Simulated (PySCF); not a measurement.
# NMR shielding calculation of C$_{4}$H$_{8}$GeO

- system: C$_{4}$H$_{8}$GeO
- method: GIAO wB97X-D/pcSseg-2 NMR shielding, non-relativistic, gas phase (PySCF 2.14.0)

The geometry comes from this level: PBE0-D3(BJ)/def2-SVP. Figures and captions count atoms from 1; the log counts them from 0 in places.

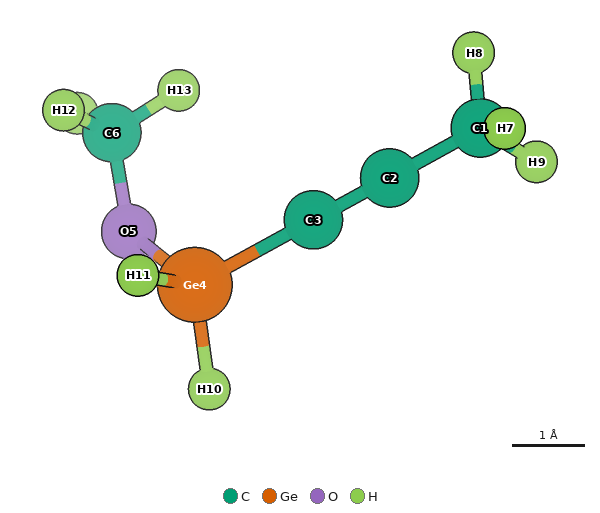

**Figure 1.** The structure (ball-and-stick view, seen at a tilt; atoms are numbered from 1 in the order of the input). Sticks mark near contacts.

## Results in brief

```tsv
quantity	value
outcome	converged
total energy	−2309.535476 hartree
HOMO	−9.54 eV
LUMO	1.51 eV
dipole moment	2.38 D
isotropic shielding, C	67.4 to 179.2 ppm
isotropic shielding, Ge	1407.1 ppm
isotropic shielding, O	333.0 ppm
isotropic shielding, H	26.3 to 29.5 ppm
hardware	1 CPU thread, shared host
wall time	84 s
peak memory	1.9 GiB
```

## Remarks

Spin–orbit coupling is left out, which matters for the heavy atoms.

## The input
```
{"job": {"kind": "nmr", "xc": "wB97X-D", "basis": "pcSseg-2", "pop": false}, "charge": 0, "multiplicity": 1}
C      2.964392     0.163373     0.799838
C      1.725573     0.460356     0.104646
C      0.685637     0.705237    -0.481960
Ge    -0.934369     1.087891    -1.389804
O     -2.285311     0.936738    -0.241345
C     -2.446372    -0.241344     0.495701
H      3.699067    -0.290848     0.116674
H      2.790817    -0.542764     1.626935
H      3.411629     1.076668     1.221728
H     -0.981826     2.542749    -1.862355
H     -1.119469     0.079375    -2.540274
H     -2.716217    -1.106277    -0.141808
H     -1.537031    -0.513367     1.065468
H     -3.264297    -0.091246     1.218407
```

The first line tells a small driver script what to run in PySCF; the rest is the geometry in Å.

Run as:
```bash
OMP_NUM_THREADS=1 python <driver script> task.json out
```

## Output
```
coarse grid: 53096 points
cycle   1  E = -2309.3818176822  dE = -9.088e-02  |g| = 1.246e+00  |ddm| = 2.641e+00
cycle   2  E = -2309.2999208638  dE =  8.190e-02  |g| = 1.470e+00  |ddm| = 1.282e+00
cycle   3  E = -2309.5328446093  dE = -2.329e-01  |g| = 1.295e-01  |ddm| = 7.118e-01
cycle   4  E = -2309.5353355696  dE = -2.491e-03  |g| = 6.241e-02  |ddm| = 1.240e-01
cycle   5  E = -2309.5358934221  dE = -5.579e-04  |g| = 1.134e-02  |ddm| = 5.195e-02
cycle   6  E = -2309.5359122509  dE = -1.883e-05  |g| = 3.419e-03  |ddm| = 2.105e-02
cycle   7  E = -2309.5359154737  dE = -3.223e-06  |g| = 1.288e-03  |ddm| = 7.024e-03
final grid: 112056 points
cycle   8  E = -2309.5354754734  dE = -4.645e-06  |g| = 1.811e-03  |ddm| = 1.111e-02
cycle   9  E = -2309.5354746160  dE =  8.574e-07  |g| = 2.668e-03  |ddm| = 4.407e-03
cycle  10  E = -2309.5354762230  dE = -1.607e-06  |g| = 1.159e-04  |ddm| = 2.512e-03
cycle  11  E = -2309.5354762274  dE = -4.400e-09  |g| = 5.826e-05  |ddm| = 1.878e-04
cycle  12  E = -2309.5354762285  dE = -1.033e-09  |g| = 1.744e-05  |ddm| = 7.570e-05
cycle  13  E = -2309.5354762286  dE = -1.619e-10  |g| = 9.246e-06  |ddm| = 3.968e-05
```

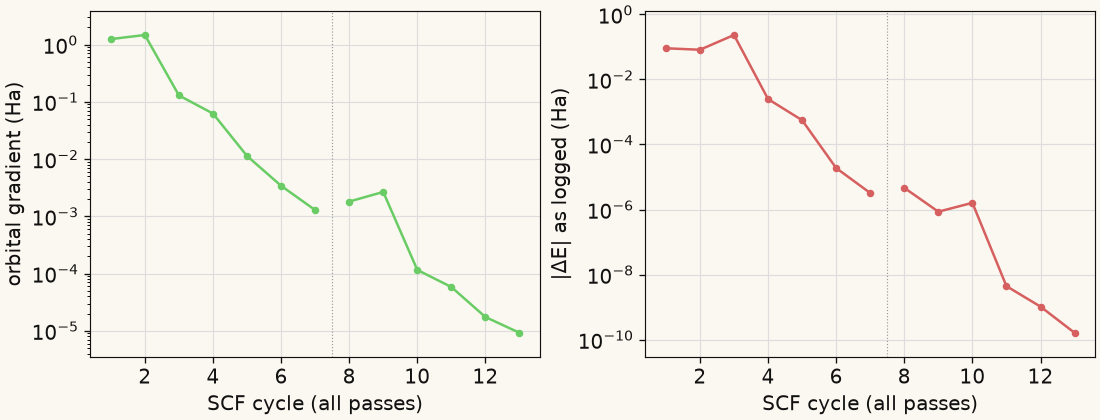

**Figure 2.** Convergence of the self-consistent field: orbital gradient and size of the energy change against the SCF cycle. The dotted line marks the change from a coarse to the final integration grid. The first 7 cycles use a coarse grid, the final grid takes over at cycle 8, and the field converges after 13 cycles in all.

```
converged SCF energy = -2309.5354762286

GIAO shielding tensors (ppm)
atom      isotropic    diamagn.    paramagn.     s11        s22        s33       span
  0 C      179.180     240.142     -60.961    170.580    170.980    195.981     25.401
  1 C       67.390     263.731    -196.342    -34.896    -27.757    264.823    299.719
  2 C      100.995     264.624    -163.629     11.019     19.163    272.804    261.785
  3 Ge    1407.140    2757.088   -1349.948   1310.070   1328.038   1583.313    273.243
  4 O      333.000     380.957     -47.957    284.332    346.535    368.132     83.800
  5 C      128.404     242.057    -113.653     99.868    103.090    182.255     82.388
  6 H       29.459      27.426       2.033     24.592     27.655     36.129     11.537
  7 H       29.441      29.774      -0.333     24.528     27.934     35.860     11.332
  8 H       29.483      27.098       2.385     24.593     27.637     36.218     11.625
  9 H       26.408      28.704      -2.296     20.087     21.689     37.448     17.361
 10 H       26.347      29.706      -3.359     20.206     21.879     36.957     16.751
 11 H       28.042      30.091      -2.049     24.361     25.140     34.625     10.264
 12 H       27.666      32.744      -5.078     23.029     26.945     33.025      9.996
 13 H       27.686      28.320      -0.635     23.607     25.248     34.202     10.595
```

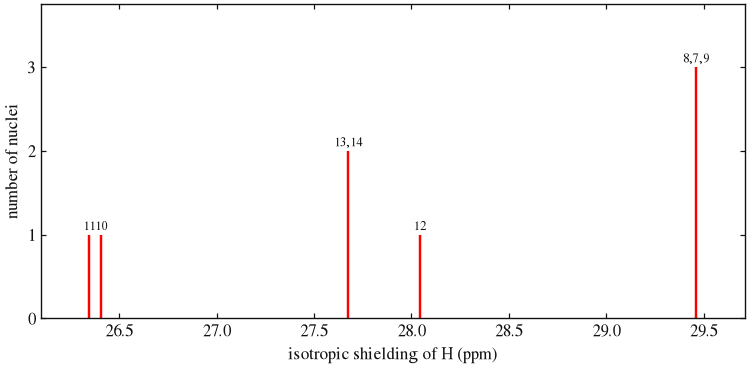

**Figure 3.** Isotropic shieldings of the hydrogen nuclei in this fixed geometry, labelled by atom number; shielding grows to the right, so chemical shift grows to the left. The least shielded is H11 (26.3 ppm), the most shielded H9 (29.5 ppm).

Hardware used: one thread of Arm Neoverse V2. The machine was shared with other jobs.
